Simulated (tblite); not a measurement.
**Run report: C3H9NO3Si, geometry relaxation (part 1 of 3)**

The run: geometry relaxation of C3H9NO3Si, SMILES CO[SiH](NC=O)OC. Method and program: GFN2-xTB geometry optimisation, gas phase (tblite 0.8.0).

It belongs to a series of runs on one base structure; here: H on Si replaced by NHCHO.

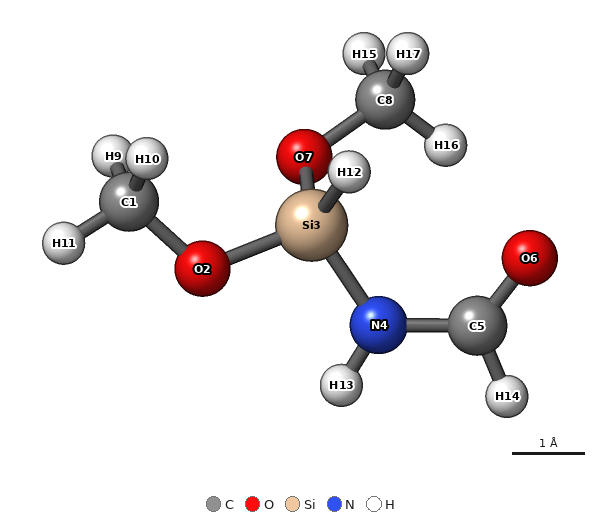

**Figure 1.** The structure as given in the input (ball-and-stick view, seen at a tilt; atoms are numbered from 1 in the order of the input).

Input:
```
{"job": {"kind": "relax", "xc": "GFN2-xTB", "basis": "xTB"}, "charge": 0, "multiplicity": 1}
C     -0.096900     2.855400     0.294000
O     -0.744000     1.698700     0.790100
Si    -0.001800     0.224800     0.529600
N     -1.090900    -0.922700     1.191900
C     -0.694000    -2.180300     1.572200
O      0.416400    -2.670100     1.449500
O      0.100600    -0.042700    -1.106100
C      0.904600    -1.123800    -1.548900
H     -0.046600     2.837400    -0.798500
H      0.891600     2.984800     0.726600
H     -0.709900     3.723500     0.584500
H      1.313000     0.207400     1.173300
H     -2.039100    -0.603800     1.344600
H     -1.525100    -2.754500     1.995400
H      0.950600    -1.066400    -2.643200
H      0.441900    -2.089000    -1.278600
H      1.922500    -1.066700    -1.160400
```

The first line tells a small driver script what to run in tblite; the rest is the geometry in Å.

Run as:
```bash
OMP_NUM_THREADS=1 python <driver script> task.json out
```

The program's output:
```
step      E/eV     max force
  0    -761.08739    1.816
  1    -761.19555    1.432
  2    -761.23171    0.868
  3    -761.25977    0.535
  4    -761.27590    0.280
  5    -761.28452    0.278
  6    -761.30003    0.313
  7    -761.31068    0.320
  8    -761.32074    0.261
  9    -761.32972    0.257
 10    -761.33882    0.287
 11    -761.34734    0.310
 12    -761.35495    0.255
 13    -761.36168    0.216
 14    -761.36905    0.274
 15    -761.37710    0.257
 16    -761.38373    0.178
 17    -761.38814    0.174
 18    -761.39142    0.138
 19    -761.39420    0.147
 20    -761.39650    0.150
 21    -761.39831    0.098
 22    -761.39984    0.101
 23    -761.40147    0.098
 24    -761.40326    0.092
 25    -761.40473    0.097
 26    -761.40571    0.098
 27    -761.40653    0.094
 28    -761.40757    0.088
 29    -761.40897    0.104
 30    -761.41055    0.093
 31    -761.41210    0.079
 32    -761.41366    0.078
 33    -761.41541    0.090
 34    -761.41712    0.081
 35    -761.41830    0.072
 36    -761.41907    0.072
 37    -761.41980    0.078
 38    -761.42070    0.081
 39    -761.42180    0.081
 40    -761.42280    0.079
 41    -761.42356    0.066
 42    -761.42414    0.097
 43    -761.42474    0.070
 44    -761.42533    0.064
 45    -761.42595    0.055
 46    -761.42638    0.054
 47    -761.42709    0.067
 48    -761.42776    0.060
 49    -761.42844    0.067
 50    -761.42904    0.060
 51    -761.42960    0.055
 52    -761.43011    0.050
 53    -761.43057    0.051
 54    -761.43104    0.059
 55    -761.43162    0.057
 56    -761.43232    0.076
 57    -761.43293    0.095
 58    -761.43343    0.054
 59    -761.43383    0.054
 60    -761.43423    0.039
 61    -761.43447    0.042
 62    -761.43467    0.044
 63    -761.43486    0.042
 64    -761.43515    0.044
 65    -761.43559    0.058
 66    -761.43615    0.067
 67    -761.43676    0.061
 68    -761.43741    0.071
 69    -761.43810    0.071
 70    -761.43883    0.057
 71    -761.43944    0.071
 72    -761.43975    0.081
 73    -761.44018    0.049
 74    -761.44045    0.036
 75    -761.44091    0.038
 76    -761.44118    0.047
 77    -761.44170    0.064
 78    -761.44215    0.057
 79    -761.44257    0.045
 80    -761.44282    0.046
 81    -761.44299    0.029
 82    -761.44311    0.028
 83    -761.44323    0.028
 84    -761.44335    0.037
 85    -761.44347    0.035
 86    -761.44360    0.032
 87    -761.44372    0.035
 88    -761.44385    0.034
 89    -761.44401    0.035
 90    -761.44416    0.035
 91    -761.44426    0.025
 92    -761.44434    0.022
 93    -761.44443    0.031
 94    -761.44457    0.032
 95    -761.44473    0.028
 96    -761.44490    0.036
 97    -761.44509    0.037
 98    -761.44539    0.043
 99    -761.44582    0.048
100    -761.44625    0.041
101    -761.44649    0.046
102    -761.44662    0.027
103    -761.44674    0.029
104    -761.44691    0.034
105    -761.44705    0.026
106    -761.44715    0.025
107    -761.44723    0.022
108    -761.44730    0.019
109    -761.44740    0.019
110    -761.44750    0.025
111    -761.44760    0.019
112    -761.44771    0.040
113    -761.44787    0.026
114    -761.44802    0.025
115    -761.44815    0.024
116    -761.44826    0.020
117    -761.44836    0.018
118    -761.44843    0.016
119    -761.44847    0.014
120    -761.44851    0.011
121    -761.44853    0.007
```

Trajectory as extended XYZ (Å, eV, eV/Å), 28 of the 122 frames kept, from step=0 to step=121:
```
17
Properties=species:S:1:pos:R:3:forces:R:3 step=0 energy=-761.08739
C    -0.0969    2.8554    0.2940   -0.8000   0.3570   0.0970
O    -0.7440    1.6987    0.7901    0.9490  -0.9770  -0.5040
Si   -0.0018    0.2248    0.5296    0.1950   1.5330  -0.9540
N    -1.0909   -0.9227    1.1919    0.1510  -1.1150   0.6320
C    -0.6940   -2.1803    1.5722    0.4100   0.3050  -0.3790
O     0.4164   -2.6701    1.4495   -1.2600   1.0400  -0.0180
O     0.1006   -0.0427   -1.1061    0.5660  -0.0950   1.0970
C     0.9046   -1.1238   -1.5489   -0.3630  -0.1980  -0.6440
H    -0.0466    2.8374   -0.7985    0.1440  -0.1280   0.1710
H     0.8916    2.9848    0.7266    0.0920  -0.1520  -0.0640
H    -0.7099    3.7235    0.5845    0.0970  -0.2710  -0.0170
H     1.3130    0.2074    1.1733   -0.1790  -0.0630  -0.0530
H    -2.0391   -0.6038    1.3446    0.1240  -0.4320   0.1850
H    -1.5251   -2.7545    1.9954   -0.1820  -0.1770   0.1380
H     0.9506   -1.0664   -2.6432   -0.0460   0.0430   0.1340
H     0.4419   -2.0890   -1.2786    0.2790   0.3810   0.0660
H     1.9225   -1.0667   -1.1604   -0.1770  -0.0520   0.1130
17
Properties=species:S:1:pos:R:3:forces:R:3 step=4 energy=-761.27590
C    -0.1153    2.8605    0.2965   -0.0170   0.1160  -0.0670
O    -0.7052    1.6770    0.7581   -0.0940  -0.1550  -0.0450
Si    0.0144    0.2497    0.5120    0.0570  -0.0680   0.0660
N    -1.0755   -0.9206    1.2096   -0.1990   0.0030   0.1970
C    -0.7155   -2.1673    1.5662   -0.0760   0.1510   0.0100
O     0.3913   -2.6230    1.4382    0.0980   0.0440  -0.0930
O     0.1435   -0.0500   -1.0723    0.1010   0.1710  -0.0680
C     0.8992   -1.1258   -1.5671    0.0590  -0.0900  -0.1290
H    -0.0383    2.8320   -0.7879    0.0360   0.0620  -0.0980
H     0.8831    2.9753    0.7164    0.0590   0.0260   0.0110
H    -0.7226    3.7155    0.5927   -0.1180  -0.1180   0.0630
H     1.3016    0.2038    1.1712    0.1810  -0.0440   0.1470
H    -2.0295   -0.6416    1.3620   -0.1030  -0.0600   0.1240
H    -1.5390   -2.7654    2.0034   -0.0410   0.0630  -0.0420
H     0.9424   -1.0584   -2.6519   -0.0840   0.0650  -0.0630
H     0.4541   -2.0743   -1.2719   -0.0200  -0.0490   0.0130
H     1.9043   -1.0754   -1.1591    0.1620  -0.1160  -0.0260
17
Properties=species:S:1:pos:R:3:forces:R:3 step=9 energy=-761.32972
C    -0.1249    2.8567    0.2840    0.0210  -0.0430  -0.0090
O    -0.6997    1.6505    0.7160    0.0420   0.0450  -0.0010
Si    0.0430    0.2295    0.5297    0.0020  -0.0660   0.1360
N    -1.1058   -0.8897    1.2633    0.0620   0.1020  -0.1030
C    -0.7287   -2.1398    1.5698    0.0240   0.0390  -0.0610
O     0.3844   -2.5743    1.4021   -0.0770   0.0240  -0.0160
O     0.2156   -0.0293   -1.0627    0.0670  -0.1640   0.1860
C     0.9182   -1.1339   -1.5885    0.0270   0.0260   0.0590
H    -0.0288    2.8573   -0.8043   -0.0730   0.0600   0.0710
H     0.8754    2.9810    0.7109   -0.1310   0.0160   0.0060
H    -0.7690    3.6728    0.6140    0.0270  -0.0500  -0.0660
H     1.3369    0.1836    1.2154   -0.2000  -0.0460  -0.0010
H    -2.0766   -0.6640    1.4176    0.1150   0.1760   0.0160
H    -1.5495   -2.7513    1.9919    0.0610  -0.0630   0.0170
H     0.9144   -1.0400   -2.6753    0.0380  -0.0540   0.0860
H     0.4529   -2.0714   -1.2758   -0.0230   0.0670  -0.1040
H     1.9354   -1.1258   -1.1919    0.0190  -0.0690  -0.2160
17
Properties=species:S:1:pos:R:3:forces:R:3 step=13 energy=-761.36168
C    -0.1352    2.8460    0.2749   -0.0700   0.0950   0.0360
O    -0.6914    1.6340    0.6911   -0.0540   0.0060   0.0490
Si    0.0587    0.2152    0.5647    0.0130   0.0660  -0.0800
N    -1.1229   -0.8614    1.2831    0.0170  -0.1150  -0.0120
C    -0.7396   -2.1141    1.5615   -0.0570  -0.0760   0.0000
O     0.3728   -2.5401    1.3695    0.0240   0.0530  -0.0640
O     0.2787   -0.0473   -1.0135    0.0430   0.0060  -0.0810
C     0.9374   -1.1407   -1.5934    0.0030  -0.1180  -0.0770
H    -0.0408    2.8894   -0.8095   -0.0180  -0.0870  -0.0400
H     0.8502    2.9922    0.7144    0.0620  -0.0030   0.0280
H    -0.7986    3.6358    0.6134   -0.0820   0.1550   0.0120
H     1.3270    0.1561    1.2611    0.0610  -0.0140   0.2070
H    -2.0855   -0.6223    1.4607    0.0950   0.1460   0.0140
H    -1.5387   -2.7497    1.9842   -0.0480  -0.0230   0.0350
H     0.9020   -1.0363   -2.6752   -0.0450   0.0960  -0.0910
H     0.4437   -2.0641   -1.3037    0.0180  -0.1630   0.0350
H     1.9753   -1.1805   -1.2670    0.0380  -0.0240   0.0280
17
Properties=species:S:1:pos:R:3:forces:R:3 step=18 energy=-761.39142
C    -0.1607    2.8569    0.2772    0.0090  -0.0280  -0.0010
O    -0.6911    1.6267    0.6833    0.0500  -0.0400   0.0150
Si    0.0847    0.2126    0.5808    0.0370  -0.0670   0.0520
N    -1.1296   -0.8505    1.2831    0.0390   0.0950  -0.0490
C    -0.7557   -2.1072    1.5498    0.0080   0.0890  -0.0330
O     0.3611   -2.5086    1.3214   -0.0650  -0.1190  -0.0270
O     0.3511   -0.0728   -0.9862    0.0030   0.0270   0.0120
C     0.9558   -1.1743   -1.6154   -0.0070   0.0430   0.0060
H    -0.0619    2.8927   -0.8098   -0.0150  -0.0200   0.0400
H     0.8264    3.0057    0.7205   -0.0570   0.0670  -0.0170
H    -0.8394    3.6433    0.6101    0.0280  -0.0300  -0.0080
H     1.3150    0.1320    1.3606   -0.0920   0.0810   0.0170
H    -2.0609   -0.5370    1.5059    0.0470  -0.0720   0.0310
H    -1.5384   -2.7565    1.9875    0.0230   0.0700  -0.0180
H     0.8783   -1.0132   -2.6912   -0.0310  -0.0580  -0.0030
H     0.4502   -2.0969   -1.3274    0.0740   0.0020  -0.0380
H     2.0082   -1.2411   -1.3340   -0.0500  -0.0400   0.0220
17
Properties=species:S:1:pos:R:3:forces:R:3 step=22 energy=-761.39984
C    -0.1697    2.8541    0.2788    0.0170   0.0150  -0.0090
O    -0.6808    1.6182    0.6845   -0.0040   0.0400   0.0350
Si    0.1005    0.2086    0.5867   -0.0120   0.0550  -0.0280
N    -1.1253   -0.8369    1.2784    0.0210  -0.0620   0.0250
C    -0.7592   -2.0953    1.5401   -0.0050  -0.0760  -0.0250
O     0.3455   -2.5205    1.2965    0.0050  -0.0090  -0.0640
O     0.3777   -0.0764   -0.9771    0.0010  -0.0210   0.0010
C     0.9600   -1.1791   -1.6232    0.0140  -0.0300   0.0080
H    -0.0713    2.8884   -0.8059   -0.0050  -0.0080  -0.0420
H     0.8118    3.0246    0.7204    0.0430   0.0250   0.0180
H    -0.8507    3.6387    0.6086   -0.0540  -0.0470   0.0050
H     1.3008    0.1415    1.4028    0.0390   0.0430   0.0240
H    -2.0481   -0.5227    1.5286    0.0190  -0.0160   0.0100
H    -1.5379   -2.7397    1.9854   -0.0800   0.0540   0.0300
H     0.8634   -1.0158   -2.6972    0.0160  -0.0170   0.0110
H     0.4654   -2.1080   -1.3407   -0.0630   0.0150   0.0240
H     2.0111   -1.2676   -1.3505    0.0470   0.0380  -0.0240
17
Properties=species:S:1:pos:R:3:forces:R:3 step=27 energy=-761.40653
C    -0.1710    2.8579    0.2782   -0.0220   0.0120   0.0020
O    -0.6706    1.6225    0.6969    0.0080  -0.0270  -0.0140
Si    0.1109    0.2149    0.5884    0.0130  -0.0460   0.0360
N    -1.1123   -0.8381    1.2762    0.0030   0.0180   0.0080
C    -0.7624   -2.1035    1.5254   -0.0300   0.0160   0.0050
O     0.3293   -2.5477    1.2595   -0.0720  -0.0580  -0.0180
O     0.3930   -0.0817   -0.9721    0.0150   0.0270   0.0150
C     0.9652   -1.1878   -1.6241   -0.0050   0.0170   0.0130
H    -0.0782    2.8807   -0.8083    0.0170   0.0170   0.0080
H     0.8086    3.0478    0.7209   -0.0150   0.0080  -0.0230
H    -0.8709    3.6252    0.6058   -0.0180   0.0460  -0.0200
H     1.2968    0.1679    1.4328    0.0230   0.0020  -0.0520
H    -2.0288   -0.5211    1.5466    0.0340   0.0140  -0.0010
H    -1.5581   -2.7139    1.9921    0.0410  -0.0540  -0.0100
H     0.8587   -1.0259   -2.6974    0.0090   0.0080   0.0040
H     0.4617   -2.1115   -1.3397    0.0040   0.0070   0.0510
H     2.0209   -1.2737   -1.3651   -0.0040  -0.0090  -0.0060
17
Properties=species:S:1:pos:R:3:forces:R:3 step=31 energy=-761.41210
C    -0.1826    2.8652    0.2774    0.0130  -0.0230  -0.0310
O    -0.6555    1.6206    0.6993   -0.0570   0.0060   0.0130
Si    0.1281    0.2139    0.5980   -0.0120   0.0260  -0.0090
N    -1.1001   -0.8359    1.2833    0.0300  -0.0380   0.0300
C    -0.7763   -2.1131    1.5137   -0.0290  -0.0480  -0.0390
O     0.2896   -2.5939    1.2101   -0.0120   0.0320  -0.0100
O     0.4223   -0.0792   -0.9600    0.0100   0.0410  -0.0040
C     0.9701   -1.1929   -1.6198    0.0120   0.0290   0.0090
H    -0.0787    2.8830   -0.8068   -0.0380   0.0150  -0.0660
H     0.7959    3.0730    0.7119   -0.0120   0.0390   0.0680
H    -0.8999    3.6234    0.5941    0.0370  -0.0160  -0.0120
H     1.3117    0.1899    1.4450    0.0400  -0.0510  -0.0280
H    -2.0077   -0.5066    1.5697    0.0530   0.0220   0.0110
H    -1.5694   -2.7132    1.9969   -0.0300   0.0030   0.0040
H     0.8564   -1.0303   -2.6926   -0.0680  -0.0120   0.0130
H     0.4582   -2.1068   -1.3171    0.0600   0.0130  -0.0080
H     2.0309   -1.2849   -1.3869    0.0040  -0.0380   0.0590
17
Properties=species:S:1:pos:R:3:forces:R:3 step=36 energy=-761.41907
C    -0.1941    2.8712    0.2681   -0.0170   0.0110   0.0060
O    -0.6472    1.6231    0.7062    0.0140  -0.0090  -0.0130
Si    0.1484    0.2211    0.6074    0.0050  -0.0110  -0.0040
N    -1.0708   -0.8414    1.2972    0.0050   0.0360  -0.0160
C    -0.7999   -2.1391    1.4881    0.0280   0.0410   0.0130
O     0.2307   -2.6613    1.1372    0.0000  -0.0140  -0.0050
O     0.4601   -0.0620   -0.9489   -0.0070  -0.0110  -0.0030
C     0.9796   -1.1902   -1.6082    0.0040  -0.0100   0.0170
H    -0.0891    2.8849   -0.8178    0.0090  -0.0300   0.0140
H     0.7708    3.1162    0.7163   -0.0030  -0.0390  -0.0030
H    -0.9270    3.6177    0.5722   -0.0370   0.0140  -0.0050
H     1.3429    0.2067    1.4446   -0.0160  -0.0590  -0.0230
H    -1.9604   -0.4842    1.6056    0.0290   0.0030   0.0430
H    -1.5982   -2.7095    2.0023   -0.0090   0.0400  -0.0590
H     0.8339   -1.0418   -2.6792    0.0020   0.0000   0.0220
H     0.4708   -2.0962   -1.2829   -0.0180  -0.0110   0.0170
H     2.0424   -1.3032   -1.3921    0.0110   0.0470  -0.0010
17
Properties=species:S:1:pos:R:3:forces:R:3 step=40 energy=-761.42280
C    -0.2035    2.8738    0.2645   -0.0070  -0.0280   0.0130
O    -0.6437    1.6218    0.7022   -0.0330  -0.0250   0.0430
Si    0.1579    0.2245    0.6079    0.0060  -0.0110   0.0000
N    -1.0580   -0.8341    1.3022    0.0000  -0.0220   0.0240
C    -0.8020   -2.1375    1.4790   -0.0420  -0.0040  -0.0660
O     0.2111   -2.6812    1.1090   -0.0410   0.0570   0.0370
O     0.4754   -0.0573   -0.9451   -0.0390   0.0030  -0.0190
C     0.9856   -1.1914   -1.5992   -0.0180   0.0030  -0.0160
H    -0.0921    2.8789   -0.8200    0.0190   0.0140  -0.0080
H     0.7564    3.1198    0.7203    0.0140   0.0270  -0.0120
H    -0.9464    3.6146    0.5616   -0.0040  -0.0110  -0.0120
H     1.3542    0.1842    1.4370    0.0240  -0.0050   0.0240
H    -1.9352   -0.4703    1.6382    0.0400  -0.0020   0.0210
H    -1.6148   -2.6959    1.9844    0.0280   0.0170  -0.0170
H     0.8218   -1.0454   -2.6670    0.0450  -0.0250  -0.0260
H     0.4747   -2.0937   -1.2656    0.0260  -0.0010   0.0350
H     2.0515   -1.2989   -1.3933   -0.0170   0.0120  -0.0210
17
Properties=species:S:1:pos:R:3:forces:R:3 step=45 energy=-761.42595
C    -0.2160    2.8723    0.2625    0.0080   0.0080  -0.0040
O    -0.6373    1.6188    0.7141    0.0370  -0.0140   0.0100
Si    0.1768    0.2285    0.6114    0.0020  -0.0280   0.0020
N    -1.0358   -0.8296    1.3115   -0.0240   0.0260   0.0020
C    -0.8205   -2.1433    1.4520   -0.0060   0.0150   0.0530
O     0.1685   -2.7137    1.0613    0.0170   0.0020  -0.0330
O     0.4877   -0.0497   -0.9444   -0.0290  -0.0080   0.0010
C     0.9897   -1.1923   -1.5926    0.0110   0.0070  -0.0010
H    -0.0930    2.8724   -0.8208   -0.0020  -0.0290  -0.0210
H     0.7362    3.1453    0.7187    0.0180   0.0090   0.0270
H    -0.9742    3.6028    0.5425   -0.0240   0.0080   0.0080
H     1.3758    0.1790    1.4416   -0.0120   0.0170  -0.0200
H    -1.8903   -0.4524    1.6865   -0.0030   0.0280   0.0080
H    -1.6395   -2.6787    1.9683   -0.0180  -0.0380  -0.0170
H     0.8175   -1.0629   -2.6612   -0.0110  -0.0230  -0.0070
H     0.4889   -2.0894   -1.2318    0.0180  -0.0040  -0.0130
H     2.0585   -1.2953   -1.4035    0.0170   0.0220   0.0060
17
Properties=species:S:1:pos:R:3:forces:R:3 step=49 energy=-761.42844
C    -0.2170    2.8685    0.2624    0.0090   0.0090   0.0110
O    -0.6278    1.6160    0.7260    0.0140   0.0070  -0.0020
Si    0.1812    0.2247    0.6086   -0.0290  -0.0170  -0.0080
N    -1.0349   -0.8228    1.3188   -0.0070  -0.0260   0.0580
C    -0.8274   -2.1391    1.4502   -0.0220  -0.0110  -0.0620
O     0.1590   -2.7079    1.0474   -0.0320   0.0160   0.0200
O     0.4646   -0.0495   -0.9541    0.0250  -0.0280   0.0060
C     0.9917   -1.1887   -1.5903    0.0090  -0.0190  -0.0050
H    -0.0894    2.8582   -0.8209    0.0020  -0.0190   0.0110
H     0.7303    3.1514    0.7240    0.0070   0.0280  -0.0010
H    -0.9842    3.5942    0.5334    0.0010  -0.0020  -0.0050
H     1.3871    0.1664    1.4270    0.0020   0.0160  -0.0260
H    -1.8743   -0.4337    1.7152   -0.0170   0.0050  -0.0060
H    -1.6557   -2.6833    1.9458    0.0420   0.0210   0.0050
H     0.8204   -1.0825   -2.6618   -0.0310   0.0130   0.0120
H     0.5073   -2.0885   -1.2155    0.0180  -0.0320  -0.0230
H     2.0622   -1.2713   -1.4000    0.0090   0.0400   0.0140
17
Properties=species:S:1:pos:R:3:forces:R:3 step=54 energy=-761.43104
C    -0.2171    2.8677    0.2637   -0.0080  -0.0040  -0.0050
O    -0.6108    1.6154    0.7392   -0.0350  -0.0100   0.0260
Si    0.1843    0.2188    0.6088    0.0090   0.0120   0.0160
N    -1.0304   -0.8168    1.3411    0.0060   0.0170  -0.0250
C    -0.8450   -2.1389    1.4341    0.0160   0.0090   0.0560
O     0.1324   -2.7124    1.0169   -0.0110   0.0030  -0.0370
O     0.4578   -0.0576   -0.9551   -0.0370  -0.0160   0.0250
C     0.9988   -1.1920   -1.5887   -0.0040   0.0030   0.0110
H    -0.0853    2.8411   -0.8176    0.0200   0.0120  -0.0280
H     0.7216    3.1763    0.7260    0.0140   0.0040   0.0080
H    -1.0002    3.5804    0.5208   -0.0080   0.0310  -0.0060
H     1.4008    0.1697    1.4113    0.0100  -0.0160  -0.0070
H    -1.8604   -0.4173    1.7480    0.0000  -0.0290  -0.0090
H    -1.6700   -2.6821    1.9317   -0.0240   0.0010   0.0070
H     0.8114   -1.0983   -2.6585    0.0060   0.0240   0.0080
H     0.5334   -2.0978   -1.2042    0.0410  -0.0310  -0.0050
H     2.0717   -1.2441   -1.4014    0.0050  -0.0100  -0.0350
```

Cost: the GFN2-xTB geometry optimisation behind this (17 atoms in its input) took 0.66 s (wall time) on one thread of Arm Neoverse V2, with a peak memory of 0.17 GiB. The host was shared with other jobs, which can slow a run.
